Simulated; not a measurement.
# Li: from a guess to a relaxed structure, part 3 of 4

Where does this trial cell of Li go when cell and atoms are let free, and does the end survive a random kick?

DFT PBE, scalar-relativistic, plane waves, PAW.

## (5) Final relaxation

The end of the coarse run is made exact in the group found at a tolerance of 0.06 Å and reduced to its primitive cell.

Input file input.yaml:

```yaml
crystal:
  lattice:
    - [-1.634296515, 1.634296515, 1.8890529466]
    - [1.634296515, -1.634296515, 1.8890529466]
    - [1.634296515, 1.634296515, -1.8890529466]
  atoms:
    - { symbol: Li, position: [0.0, 0.0, 0.0] }
basis:
  ecutwfc: 420
kpoints:
  mp_grid: { grid: [24, 24, 24] }
hamiltonian:
  xc: pbe
scf:
  occupations: { method: gaussian, width: 0.1 }
output:
  forces: true
  stress: true
  eigenvalues: true
relax:
  adjacent_minimum: "off"
  f_tol: 0.01
  max_steps: 80
  cell: { stress_tol: 0.05 }
```

The run is started by

```console
$ dft run input.yaml --threads 1 --pin off --max-ram 2560MiB --backend cpu --events-out ev --progress --plain --runs-dir out
```

Log:

```text
Warning: RAYON_NUM_THREADS=1 ignored (pool sized by the plan → 1); use --threads N
Engine: dft, aarch64-unknown-linux-gnu
Pseudopotentials: kind: paw
Pseudopotential: Li, paw, valence charge 3, recommended cutoff 420 eV (normal), Li.paw
Functional definition: PBE
  parameter kappa = 0.804
  parameter beta = 0.06672455060314922
  exchange = pbe_x(kappa = kappa, mu = beta*pi^2/3)
  correlation = pbe_c(beta = beta)
Crystal: 1 atoms, lattice volume = 20.182 Å³
Basis set: ecut = 420 eV, 395 PW (Γ), exchange–correlation on 40×40×40 points (8 copies of the dense FFT grid, shifted against one another)
Bands: 6, of which v1, the nominal top of the filled ones, is band 2 counted from 1 (1 counted from 0)
Symmetry: 16 space group operations
Space group: I4/mmm (ITA 139), of the structure as read, at distance tolerance 2.7e-5 Å
k-points: 1063 of 13824
Non-local potential: Li, projectors of the file, l = 0: 3, l = 1: 2, l = 2: 1
PAW form: soft (Blöchl's): semilocal exchange-correlation on the pseudo side does not see the compensation charge
PAW one-centre angular grid: Li, 110 points (default); XC on 64 Gauss nodes
Initial density: superposition of atomic densities (neutral atoms: chi_scale 0, normalization atom), corrected by the library's trained network
Initial wavefunctions: pseudopotential atomic-orbital guess
Functional: x = pbe(κ = 0.804, μ = 0.2195149727645171), c = pbe(β = 0.06672455060314922)
SCF iter   1: F=—  HF=-204.687922 eV  |F-HF|=—  |Δ(HF+E_count)|=         —  Δρ=1.51e-4  dr2=3.67e-6  ethr=1.77e-3  ⟨swp⟩=4.1  Hψ=49404  notcnv=0
preconditioner: auto → none  [metal: Δε(μ)=0.008 eV  Ē_g=10.647 eV  σ=0.100 eV  W_gap=0.05  n_scr=0 (ndim 8)  ℏωp=8.3 eV  f_vac=0.000  D(μ)=0.44/eV (n_scr^D=0)]
SCF iter   2: F=—  HF=-204.687913 eV  |F-HF|=—  |Δ(HF+E_count)|=   9.23e-6  Δρ=7.70e-5  dr2=9.69e-7  ethr=1.22e-7  ⟨swp⟩=2.3  Hψ=16513  notcnv=0
iter 3 did not close the SCF: its close was put off for the readings that it lacked (scf_convergence_deferred on its scf_iter line)
SCF iter   3: F=-204.687914 eV  HF=-204.687914 eV  |F-HF|=1.85e-9  |Δ(HF+E_count)|=   6.53e-7  Δρ=4.33e-6  dr2=2.21e-9  ethr=3.23e-8  ⟨swp⟩=2.5  Hψ=7605  notcnv=0
iter 4 did not close the SCF: its close was put off for the readings that it lacked (scf_convergence_deferred on its scf_iter line)
SCF iter   4: F=-204.687914 eV  HF=-204.687914 eV  |F-HF|=1.28e-10  |Δ(HF+E_count)|=   2.22e-9  Δρ=6.89e-7  dr2=6.73e-11  ethr=7.37e-11  ⟨swp⟩=2.0  Hψ=7604  notcnv=0
iter 5 did not close the SCF: its close was put off for the readings that it lacked (scf_convergence_deferred on its scf_iter line)
SCF iter   5: F=-204.687914 eV  HF=-204.687914 eV  |F-HF|=5.97e-13  |Δ(HF+E_count)|=  1.34e-10  Δρ=5.96e-8  dr2=5.91e-13  ethr=2.24e-12  ⟨swp⟩=2.0  Hψ=7065  notcnv=0
SCF iter   6: F=-204.687914 eV  HF=-204.687914 eV  |F-HF|=0.00e0  |Δ(HF+E_count)|=  4.83e-13  Δρ=4.40e-9  dr2=2.85e-15  ethr=1.00e-12  ⟨swp⟩=1.7  Hψ=19528  notcnv=0
SCF 1 converged in 6 iterations: F = -204.687914 eV  dr2 = 2.85e-15
relax step   1: F+E_penalty+E_count = -204.68791361 eV  Δ(F+E_penalty+E_count) = +0.000e0 eV  max|allowed force component| = 0.000e0 eV/Å  Δτ_max = 0.0000 Å  P = +0.031 GPa  Ω = 20.182 Å³  (6 SCF iters, dr2 threshold 1.00e-7 eV, accepted)
Crystal: 1 atoms, lattice volume = 20.203 Å³
Initial density: handed on by an earlier stage of this run
Initial wavefunctions: those handed on with the density
iter 1 solved again at ethr=3.48e-10 eV; its pass at ethr=3.10e-3 eV (dr2=1.04e-8 eV) is discarded
SCF iter   1: F=—  HF=-204.687925 eV  |F-HF|=—  |Δ(HF+E_count)|=         —  Δρ=6.14e-6  dr2=8.85e-9  ethr=3.48e-10  ⟨swp⟩=2.0  Hψ=64674  notcnv=0
preconditioner: auto → none  [metal: Δε(μ)=0.002 eV  Ē_g=10.640 eV  σ=0.100 eV  W_gap=0.01  n_scr=0 (ndim 8)  ℏωp=8.3 eV  f_vac=0.000  D(μ)=0.44/eV (n_scr^D=0)]
SCF iter   2: F=-204.687920 eV  HF=-204.687920 eV  |F-HF|=4.08e-9  |Δ(HF+E_count)|=   5.63e-6  Δρ=3.23e-6  dr2=2.36e-9  ethr=2.95e-10  ⟨swp⟩=4.5  Hψ=33145  notcnv=0
SCF 2 converged in 2 iterations: F = -204.687920 eV  dr2 = 2.36e-9
relax step   2: F+E_penalty+E_count = -204.68791951 eV  Δ(F+E_penalty+E_count) = -5.907e-6 eV  max|allowed force component| = 0.000e0 eV/Å  Δτ_max = 0.0000 Å  P = +0.016 GPa  Ω = 20.203 Å³  energy of the carried Pulay correction = -1.099e-7 eV  (2 SCF iters, dr2 threshold 9.81e-9 eV, accepted)
Crystal: 1 atoms, lattice volume = 20.267 Å³
iter 1 solved again at ethr=6.41e-9 eV; its pass at ethr=3.10e-3 eV (dr2=1.92e-7 eV) is discarded
SCF iter   1: F=—  HF=-204.687941 eV  |F-HF|=—  |Δ(HF+E_count)|=         —  Δρ=2.51e-5  dr2=1.45e-7  ethr=6.41e-9  ⟨swp⟩=2.2  Hψ=65129  notcnv=0
preconditioner: auto → none  [metal: Δε(μ)=0.001 eV  Ē_g=10.615 eV  σ=0.100 eV  W_gap=0.00  n_scr=0 (ndim 8)  ℏωp=8.2 eV  f_vac=0.000  D(μ)=0.44/eV (n_scr^D=0)]
SCF iter   2: F=—  HF=-204.687935 eV  |F-HF|=—  |Δ(HF+E_count)|=   5.94e-6  Δρ=1.31e-5  dr2=3.87e-8  ethr=4.84e-9  ⟨swp⟩=2.0  Hψ=7475  notcnv=0
SCF iter   3: F=—  HF=-204.687935 eV  |F-HF|=—  |Δ(HF+E_count)|=   4.25e-8  Δρ=3.87e-7  dr2=1.70e-11  ethr=1.29e-9  ⟨swp⟩=2.0  Hψ=7996  notcnv=0
SCF iter   4: F=-204.687935 eV  HF=-204.687935 eV  |F-HF|=4.83e-13  |Δ(HF+E_count)|=  4.35e-12  Δρ=7.24e-8  dr2=6.72e-13  ethr=1.00e-12  ⟨swp⟩=4.0  Hψ=14532  notcnv=0
SCF 3 converged in 4 iterations: F = -204.687935 eV  dr2 = 6.72e-13
relax step   3: F+E_penalty+E_count = -204.68793536 eV  Δ(F+E_penalty+E_count) = -1.585e-5 eV  max|allowed force component| = 0.000e0 eV/Å  Δτ_max = 0.0000 Å  P = -0.028 GPa  Ω = 20.267 Å³  energy of the carried Pulay correction = -4.268e-7 eV  (4 SCF iters, accepted)
Crystal: 1 atoms, lattice volume = 20.319 Å³
Basis set: ecut = 420 eV, 403 PW (Γ), exchange–correlation on 40×40×40 points (8 copies of the dense FFT grid, shifted against one another)
iter 1 solved again at ethr=8.63e-9 eV; its pass at ethr=3.10e-3 eV (dr2=2.59e-7 eV) is discarded
SCF iter   1: F=—  HF=-204.687963 eV  |F-HF|=—  |Δ(HF+E_count)|=         —  Δρ=2.56e-5  dr2=1.48e-7  ethr=8.63e-9  ⟨swp⟩=2.6  Hψ=66582  notcnv=0
preconditioner: auto → none  [metal: Δε(μ)=0.012 eV  Ē_g=10.592 eV  σ=0.100 eV  W_gap=0.07  n_scr=0 (ndim 8)  ℏωp=8.2 eV  f_vac=0.000  D(μ)=0.44/eV (n_scr^D=0)]
SCF iter   2: F=—  HF=-204.687957 eV  |F-HF|=—  |Δ(HF+E_count)|=   6.00e-6  Δρ=1.36e-5  dr2=4.14e-8  ethr=4.92e-9  ⟨swp⟩=1.9  Hψ=7419  notcnv=0
SCF iter   3: F=—  HF=-204.687957 eV  |F-HF|=—  |Δ(HF+E_count)|=   1.60e-9  Δρ=3.38e-7  dr2=1.46e-11  ethr=1.38e-9  ⟨swp⟩=2.0  Hψ=7601  notcnv=0
SCF iter   4: F=-204.687957 eV  HF=-204.687957 eV  |F-HF|=5.97e-13  |Δ(HF+E_count)|=  1.35e-11  Δρ=5.76e-8  dr2=5.01e-13  ethr=1.00e-12  ⟨swp⟩=4.0  Hψ=14534  notcnv=0
SCF 4 converged in 4 iterations: F = -204.687957 eV  dr2 = 5.01e-13
relax step   4: F+E_penalty+E_count = -204.68795679 eV  Δ(F+E_penalty+E_count) = -2.143e-5 eV  max|allowed force component| = 0.000e0 eV/Å  Δτ_max = 0.0000 Å  P = -0.063 GPa  Ω = 20.319 Å³  energy of the carried Pulay correction = -6.438e-7 eV  (4 SCF iters, accepted)
Crystal: 1 atoms, lattice volume = 20.692 Å³
iter 1 solved again at ethr=2.84e-7 eV; its pass at ethr=3.10e-3 eV (dr2=8.52e-6 eV) is discarded
SCF iter   1: F=—  HF=-204.687998 eV  |F-HF|=—  |Δ(HF+E_count)|=         —  Δρ=1.97e-4  dr2=8.61e-6  ethr=2.84e-7  ⟨swp⟩=2.3  Hψ=73735  notcnv=0
preconditioner: auto → none  [metal: Δε(μ)=0.003 eV  Ē_g=10.426 eV  σ=0.100 eV  W_gap=0.01  n_scr=0 (ndim 8)  ℏωp=8.2 eV  f_vac=0.000  D(μ)=0.46/eV (n_scr^D=0)]
SCF iter   2: F=—  HF=-204.687990 eV  |F-HF|=—  |Δ(HF+E_count)|=   7.49e-6  Δρ=1.04e-4  dr2=2.42e-6  ethr=2.84e-7  ⟨swp⟩=1.0  Hψ=6378  notcnv=0
SCF iter   3: F=-204.687991 eV  HF=-204.687991 eV  |F-HF|=2.36e-9  |Δ(HF+E_count)|=   3.82e-7  Δρ=2.50e-6  dr2=9.01e-10  ethr=6.61e-10  ⟨swp⟩=2.9  Hψ=20019  notcnv=0
SCF 5 converged in 3 iterations: F = -204.687991 eV  dr2 = 9.01e-10
relax step   5: F+E_penalty+E_count = -204.68799060 eV  Δ(F+E_penalty+E_count) = -3.381e-5 eV  max|allowed force component| = 0.000e0 eV/Å  Δτ_max = 0.0000 Å  P = -0.309 GPa  Ω = 20.692 Å³  energy of the carried Pulay correction = -1.928e-6 eV  (3 SCF iters, dr2 threshold 1.98e-8 eV, accepted)
Crystal: 1 atoms, lattice volume = 20.469 Å³
iter 1 solved again at ethr=5.79e-8 eV; its pass at ethr=3.10e-3 eV (dr2=1.74e-6 eV) is discarded
SCF iter   1: F=—  HF=-204.688160 eV  |F-HF|=—  |Δ(HF+E_count)|=         —  Δρ=9.01e-5  dr2=1.81e-6  ethr=5.79e-8  ⟨swp⟩=2.5  Hψ=70397  notcnv=0
preconditioner: auto → none  [metal: Δε(μ)=0.009 eV  Ē_g=10.516 eV  σ=0.100 eV  W_gap=0.05  n_scr=0 (ndim 8)  ℏωp=8.2 eV  f_vac=0.000  D(μ)=0.42/eV (n_scr^D=0)]
SCF iter   2: F=—  HF=-204.688152 eV  |F-HF|=—  |Δ(HF+E_count)|=   7.89e-6  Δρ=4.69e-5  dr2=4.86e-7  ethr=5.79e-8  ⟨swp⟩=1.0  Hψ=6378  notcnv=0
SCF iter   3: F=-204.688152 eV  HF=-204.688152 eV  |F-HF|=2.97e-10  |Δ(HF+E_count)|=   2.49e-7  Δρ=1.57e-6  dr2=2.95e-10  ethr=3.33e-9  ⟨swp⟩=2.2  Hψ=19013  notcnv=0
SCF 6 converged in 3 iterations: F = -204.688152 eV  dr2 = 2.95e-10
relax step   6: F+E_penalty+E_count = -204.68815186 eV  Δ(F+E_penalty+E_count) = -1.613e-4 eV  max|allowed force component| = 0.000e0 eV/Å  Δτ_max = 0.0000 Å  P = -0.165 GPa  Ω = 20.469 Å³  energy of the carried Pulay correction = -1.036e-6 eV  (3 SCF iters, dr2 threshold 1.00e-7 eV, accepted)
Crystal: 1 atoms, lattice volume = 20.420 Å³
iter 1 solved again at ethr=2.39e-8 eV; its pass at ethr=3.10e-3 eV (dr2=7.18e-7 eV) is discarded
SCF iter   1: F=—  HF=-204.688302 eV  |F-HF|=—  |Δ(HF+E_count)|=         —  Δρ=3.66e-5  dr2=3.11e-7  ethr=2.39e-8  ⟨swp⟩=3.1  Hψ=69328  notcnv=0
preconditioner: auto → none  [metal: Δε(μ)=0.012 eV  Ē_g=10.526 eV  σ=0.100 eV  W_gap=0.07  n_scr=0 (ndim 8)  ℏωp=8.2 eV  f_vac=0.000  D(μ)=0.43/eV (n_scr^D=0)]
SCF iter   2: F=-204.688295 eV  HF=-204.688295 eV  |F-HF|=3.47e-8  |Δ(HF+E_count)|=   7.02e-6  Δρ=1.94e-5  dr2=8.72e-8  ethr=3.25e-9  ⟨swp⟩=3.0  Hψ=22897  notcnv=0
SCF 7 converged in 2 iterations: F = -204.688295 eV  dr2 = 8.72e-8
relax step   7: F+E_penalty+E_count = -204.68829470 eV  Δ(F+E_penalty+E_count) = -1.428e-4 eV  max|allowed force component| = 0.000e0 eV/Å  Δτ_max = 0.0000 Å  P = -0.134 GPa  Ω = 20.420 Å³  energy of the carried Pulay correction = -5.847e-7 eV  (2 SCF iters, dr2 threshold 9.75e-8 eV, accepted)
Crystal: 1 atoms, lattice volume = 20.185 Å³
Basis set: ecut = 420 eV, 379 PW (Γ), exchange–correlation on 40×40×40 points (8 copies of the dense FFT grid, shifted against one another)
iter 1 solved again at ethr=1.91e-7 eV; its pass at ethr=3.10e-3 eV (dr2=5.74e-6 eV) is discarded
SCF iter   1: F=—  HF=-204.688631 eV  |F-HF|=—  |Δ(HF+E_count)|=         —  Δρ=1.66e-4  dr2=6.25e-6  ethr=1.91e-7  ⟨swp⟩=2.4  Hψ=72725  notcnv=0
preconditioner: auto → none  [metal: Δε(μ)=0.013 eV  Ē_g=10.579 eV  σ=0.100 eV  W_gap=0.07  n_scr=0 (ndim 8)  ℏωp=8.3 eV  f_vac=0.000  D(μ)=0.49/eV (n_scr^D=0)]
SCF iter   2: F=—  HF=-204.688624 eV  |F-HF|=—  |Δ(HF+E_count)|=   7.39e-6  Δρ=8.74e-5  dr2=1.73e-6  ethr=1.91e-7  ⟨swp⟩=1.0  Hψ=6378  notcnv=0
SCF iter   3: F=-204.688624 eV  HF=-204.688624 eV  |F-HF|=1.05e-9  |Δ(HF+E_count)|=   4.81e-7  Δρ=2.19e-6  dr2=5.81e-10  ethr=2.11e-9  ⟨swp⟩=3.1  Hψ=19982  notcnv=0
SCF 8 converged in 3 iterations: F = -204.688624 eV  dr2 = 5.81e-10
relax step   8: F+E_penalty+E_count = -204.68862403 eV  Δ(F+E_penalty+E_count) = -3.293e-4 eV  max|allowed force component| = 0.000e0 eV/Å  Δτ_max = 0.0000 Å  P = +0.021 GPa  Ω = 20.185 Å³  energy of the carried Pulay correction = +1.323e-6 eV  (3 SCF iters, dr2 threshold 6.32e-8 eV, accepted)
Crystal: 1 atoms, lattice volume = 20.050 Å³
Basis set: ecut = 420 eV, 387 PW (Γ), exchange–correlation on 40×40×40 points (8 copies of the dense FFT grid, shifted against one another)
iter 1 solved again at ethr=3.41e-7 eV; its pass at ethr=3.10e-3 eV (dr2=1.02e-5 eV) is discarded
SCF iter   1: F=—  HF=-204.689060 eV  |F-HF|=—  |Δ(HF+E_count)|=         —  Δρ=2.23e-4  dr2=1.02e-5  ethr=3.41e-7  ⟨swp⟩=2.2  Hψ=76070  notcnv=0
preconditioner: auto → none  [metal: Δε(μ)=0.004 eV  Ē_g=10.597 eV  σ=0.100 eV  W_gap=0.02  n_scr=0 (ndim 8)  ℏωp=8.3 eV  f_vac=0.000  D(μ)=0.53/eV (n_scr^D=0)]
SCF iter   2: F=—  HF=-204.689057 eV  |F-HF|=—  |Δ(HF+E_count)|=   3.12e-6  Δρ=1.19e-4  dr2=2.89e-6  ethr=3.39e-7  ⟨swp⟩=1.0  Hψ=6378  notcnv=0
SCF iter   3: F=-204.689060 eV  HF=-204.689060 eV  |F-HF|=1.48e-10  |Δ(HF+E_count)|=   2.57e-6  Δρ=1.98e-6  dr2=5.81e-10  ethr=5.44e-10  ⟨swp⟩=3.5  Hψ=25423  notcnv=0
SCF 9 converged in 3 iterations: F = -204.689060 eV  dr2 = 5.81e-10
relax step   9: F+E_penalty+E_count = -204.68905966 eV  Δ(F+E_penalty+E_count) = -4.356e-4 eV  max|allowed force component| = 0.000e0 eV/Å  Δτ_max = 0.0000 Å  P = +0.108 GPa  Ω = 20.050 Å³  energy of the carried Pulay correction = +3.075e-6 eV  (3 SCF iters, dr2 threshold 1.63e-8 eV, accepted)
Crystal: 1 atoms, lattice volume = 20.147 Å³
iter 1 solved again at ethr=5.25e-8 eV; its pass at ethr=3.10e-3 eV (dr2=1.57e-6 eV) is discarded
SCF iter   1: F=—  HF=-204.689130 eV  |F-HF|=—  |Δ(HF+E_count)|=         —  Δρ=7.83e-5  dr2=1.24e-6  ethr=5.25e-8  ⟨swp⟩=3.1  Hψ=73175  notcnv=0
preconditioner: auto → none  [metal: Δε(μ)=0.004 eV  Ē_g=10.562 eV  σ=0.100 eV  W_gap=0.02  n_scr=0 (ndim 8)  ℏωp=8.3 eV  f_vac=0.000  D(μ)=0.56/eV (n_scr^D=0)]
SCF iter   2: F=—  HF=-204.689121 eV  |F-HF|=—  |Δ(HF+E_count)|=   9.30e-6  Δρ=4.14e-5  dr2=3.49e-7  ethr=4.13e-8  ⟨swp⟩=1.0  Hψ=6389  notcnv=0
SCF iter   3: F=-204.689121 eV  HF=-204.689121 eV  |F-HF|=1.37e-10  |Δ(HF+E_count)|=   1.83e-7  Δρ=1.07e-6  dr2=1.73e-10  ethr=1.35e-9  ⟨swp⟩=3.1  Hψ=20941  notcnv=0
SCF 10 converged in 3 iterations: F = -204.689121 eV  dr2 = 1.73e-10
relax step  10: F+E_penalty+E_count = -204.68912113 eV  Δ(F+E_penalty+E_count) = -6.147e-5 eV  max|allowed force component| = 0.000e0 eV/Å  Δτ_max = 0.0000 Å  P = +0.038 GPa  Ω = 20.147 Å³  energy of the carried Pulay correction = +2.817e-6 eV  (3 SCF iters, dr2 threshold 4.06e-8 eV, accepted)
Crystal: 1 atoms, lattice volume = 20.223 Å³
iter 1 solved again at ethr=1.12e-8 eV; its pass at ethr=3.10e-3 eV (dr2=3.37e-7 eV) is discarded
SCF iter   1: F=—  HF=-204.689137 eV  |F-HF|=—  |Δ(HF+E_count)|=         —  Δρ=2.99e-5  dr2=1.99e-7  ethr=1.12e-8  ⟨swp⟩=3.1  Hψ=70370  notcnv=0
preconditioner: auto → none  [metal: Δε(μ)=0.004 eV  Ē_g=10.538 eV  σ=0.100 eV  W_gap=0.02  n_scr=0 (ndim 8)  ℏωp=8.3 eV  f_vac=0.000  D(μ)=0.55/eV (n_scr^D=0)]
SCF iter   2: F=—  HF=-204.689127 eV  |F-HF|=—  |Δ(HF+E_count)|=   9.76e-6  Δρ=1.58e-5  dr2=5.47e-8  ethr=6.63e-9  ⟨swp⟩=2.0  Hψ=7970  notcnv=0
SCF iter   3: F=—  HF=-204.689127 eV  |F-HF|=—  |Δ(HF+E_count)|=   2.79e-8  Δρ=4.31e-7  dr2=3.44e-11  ethr=1.82e-9  ⟨swp⟩=2.2  Hψ=7986  notcnv=0
SCF iter   4: F=-204.689127 eV  HF=-204.689127 eV  |F-HF|=5.97e-13  |Δ(HF+E_count)|=  2.74e-11  Δρ=7.06e-8  dr2=9.33e-13  ethr=1.00e-12  ⟨swp⟩=4.9  Hψ=16100  notcnv=0
SCF 11 converged in 4 iterations: F = -204.689127 eV  dr2 = 9.33e-13
relax step  11: F+E_penalty+E_count = -204.68912693 eV  Δ(F+E_penalty+E_count) = -5.800e-6 eV  max|allowed force component| = 0.000e0 eV/Å  Δτ_max = 0.0000 Å  P = -0.014 GPa  Ω = 20.223 Å³  energy of the carried Pulay correction = +2.300e-6 eV  (4 SCF iters, accepted)
Basis set: ecut = 420 eV, 403 PW (Γ), exchange–correlation on 48×48×48 points (8 copies of the dense FFT grid, shifted against one another)
Initial wavefunctions: pseudopotential atomic-orbital guess (no wavefunctions were taken with the density)
iter 1 solved again at ethr=2.09e-8 eV; its pass at ethr=3.10e-3 eV (dr2=6.26e-7 eV) is discarded
SCF iter   1: F=—  HF=-204.689011 eV  |F-HF|=—  |Δ(HF+E_count)|=         —  Δρ=3.56e-4  dr2=6.17e-7  ethr=2.09e-8  ⟨swp⟩=2.4  Hψ=67621  notcnv=0
preconditioner: auto → none  [metal: Δε(μ)=0.004 eV  Ē_g=10.537 eV  σ=0.100 eV  W_gap=0.02  n_scr=0 (ndim 8)  ℏωp=8.3 eV  f_vac=0.000  D(μ)=0.55/eV (n_scr^D=0)]
SCF iter   2: F=—  HF=-204.689128 eV  |F-HF|=—  |Δ(HF+E_count)|=   1.17e-4  Δρ=1.78e-4  dr2=1.52e-7  ethr=2.06e-8  ⟨swp⟩=2.0  Hψ=8026  notcnv=0
SCF iter   3: F=—  HF=-204.689162 eV  |F-HF|=—  |Δ(HF+E_count)|=   3.45e-5  Δρ=4.14e-6  dr2=7.13e-10  ethr=5.06e-9  ⟨swp⟩=2.0  Hψ=8056  notcnv=0
SCF iter   4: F=-204.689162 eV  HF=-204.689162 eV  |F-HF|=5.12e-12  |Δ(HF+E_count)|=   1.60e-8  Δρ=1.48e-7  dr2=1.44e-12  ethr=1.00e-12  ⟨swp⟩=3.1  Hψ=21011  notcnv=0
SCF 12 converged in 4 iterations: F = -204.689162 eV  dr2 = 1.44e-12
relax step  12: F+E_penalty+E_count = -204.68916248 eV  Δ(F+E_penalty+E_count) = -3.554e-5 eV  max|allowed force component| = 0.000e0 eV/Å  Δτ_max = 0.0000 Å  P = -0.008 GPa  Ω = 20.223 Å³  stress off target by 1.30e-2 GPa  SCF on the basis re-selected at this cell (its energy is not comparable with the rows above)  (4 SCF iters)
basis re-selected at this cell: Δ(F+E_penalty+E_count) = -3.554e-5 eV, ΔP = +0.006 GPa vs the last step (what re-selecting the basis moved, of the pressure what is left beyond the Pulay correction that the steps carried, after the strain that the cell walked since its last selection, with what the two solves' SCF thresholds leave and, on support functions, any second-order correction that the steps lacked; it is no measure of the basis error at this ecutwfc). The dense FFT grid was sized anew with the basis: this SCF ran on 24×24×24 points, the steps before it on 20×20×20, so part of this shift can come from that change (see relax.cell in the input reference). This SCF's stress stands 1.30e-2 GPa from its target on what of the cell is left free (relax.cell.stress_tol is 5.00e-2 GPa) and its largest allowed force component is 0.00e0 eV/Å (relax.f_tol is 1.00e-2 eV/Å): within both
SCF converged after 4 iterations
Free energy (F): -204.689162 eV
Harris-Foulkes:  -204.689162 eV  (|F-HF|=5.12e-12)
Internal energy: -204.686413 eV  (E = F + TS)
E sigma→0 (E₀):  -204.687788 eV
Entropy (-TS):   -0.002750 eV (-2.750 meV/atom)
Fermi energy:    1.033890 eV
--- Per-component energies (eV) ---
  E_band       = -91.284893
  E_kinetic    = 21.211996
  E_local      = -132.101204  (includes V_loc(G=0)·N_el)
  E_nonlocal   = -33.243729
  E_hartree    = 39.224447
  E_xc         = -10.071500
  E_vxc        = -12.964787  (∫ρ·V_xc dr)
  E_paw        = -21.011775  (= ΣΔE_a)
  E_vpaw       = -12.636072  (= ΣTr[D̂ρ^β])
  E_aug_tail   = 0.000004  (compensation charges beyond the density's cutoff)
  E_ewald      = -68.694652
  E_smearing   = -0.002750  (= −TS)
  E_closure    = 0.000000  (closes the sum)
  Σ components = -204.689162   (vs F -204.689162, Δ=0.00e0)
--- Forces (eV/Å), atoms counted from 1 ---
  atom   1  Li     0.00000000     0.00000000     0.00000000
  max |Σ_I F_I| component: 2.47e-32 eV/Å
--- Stress (GPa, compression-positive) ---
       -0.013012      -0.000000      -0.000000
       -0.000000      -0.013012      -0.000000
        0.000000       0.000000       0.002541
  P = ⅓ Tr σ = -0.0078 GPa (-0.078 kbar)
--- Band table (eV; the first three rows and the last of 1063) ---
  k-point 0: bands = ["-45.4797", "-2.5462", "15.3932", "15.4135", "15.4135", "19.2732"]
  k-point 1: bands = ["-45.4793", "-2.5051", "15.0752", "15.1041", "15.4117", "18.3703"]
  k-point 2: bands = ["-45.4781", "-2.3817", "14.3656", "14.4080", "15.4028", "17.2454"]
  k-point 1062: bands = ["-45.4550", "2.6997", "5.8755", "9.3305", "9.3305", "11.5278"]
--- Relaxed structure (11 steps of the walk, 11 accepted, 1 SCFs on fresh bases) ---
  F+E_penalty+E_count = -204.68916248 eV   max|allowed force component| = 0.000e0 eV/Å   (the final SCF, on the basis selected at the relaxed cell)
  cell:  # Å, volume = 20.2227 Å³
    - [-1.5370290888470899, 1.5370290888470899, 2.1400030556098883]
    - [1.5370290888470899, -1.5370290888470899, 2.1400030556098883]
    - [1.5370290888470899, 1.5370290888470899, -2.1400030556098883]
  atoms:
    - { symbol: Li, position: [0.0, 0.0, 0.0] }
```

It took 1.8 min on 1 thread of Arm Neoverse V1, shared host; peak memory 0.47 GiB.

Relaxation path:

| step | energy from step 1 (eV/cell) | largest force component (eV/Å) | pressure (GPa) | volume (Å³) |
| --- | --- | --- | --- | --- |
| 1 | 0.0000 | 0.0000 | 0.03 | 20.18 |
| 2 | 0.0000 | 0.0000 | 0.02 | 20.20 |
| 3 | 0.0000 | 0.0000 | -0.03 | 20.27 |
| 4 | 0.0000 | 0.0000 | -0.06 | 20.32 |
| 5 | -0.0001 | 0.0000 | -0.31 | 20.69 |
| 6 | -0.0002 | 0.0000 | -0.16 | 20.47 |
| 7 | -0.0004 | 0.0000 | -0.13 | 20.42 |
| 8 | -0.0007 | 0.0000 | 0.02 | 20.18 |
| 9 | -0.0011 | 0.0000 | 0.11 | 20.05 |
| 10 | -0.0012 | 0.0000 | 0.04 | 20.15 |
| 11 | -0.0012 | 0.0000 | -0.01 | 20.22 |
| 12 | -0.0012 | 0.0000 | -0.01 | 20.22 |

Step 1 is the start. Step 12 repeats the geometry before it on a plane-wave basis chosen anew for that cell, so its energy need not be comparable with the rows above.

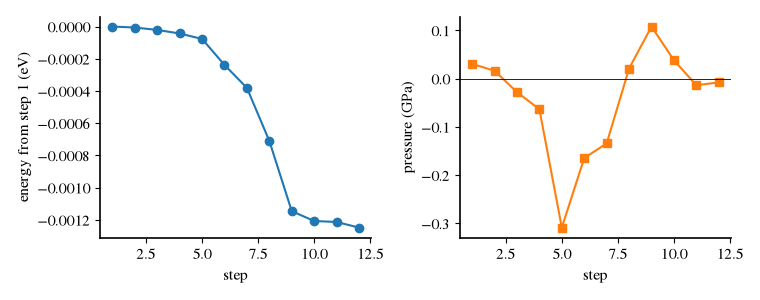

Energy and pressure along the relaxation.

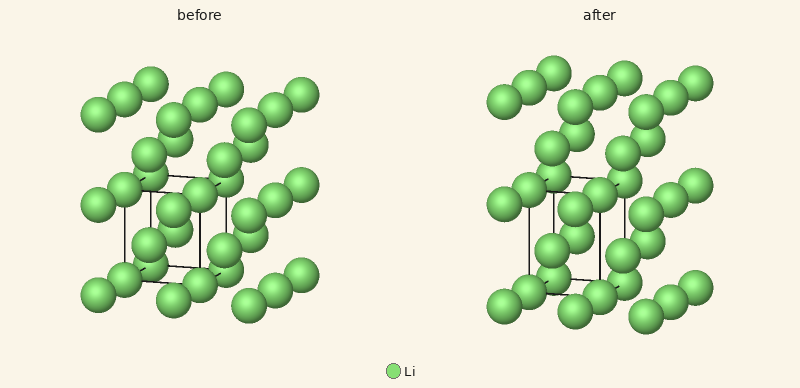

Before and after, at one scale.

Lengths and angles in the start's conventional setting:

|  | before | after | change |
| --- | --- | --- | --- |
| a (Å) | 3.269 | 3.074 | -6.0 % |
| b (Å) | 3.269 | 3.074 | -6.0 % |
| c (Å) | 3.778 | 4.280 | +13.3 % |
| volume (Å³/atom) | 20.18 | 20.22 | +0.2 % |
| shortest distance (Å) | 2.985 | 3.050 | +2.2 % |
| space group (0.01 Å) | I4/mmm | I4/mmm | same |

The run keeps the 16 symmetry operations of the start, so it could not have lowered the symmetry.

(Part 3 of 4 ends here.)
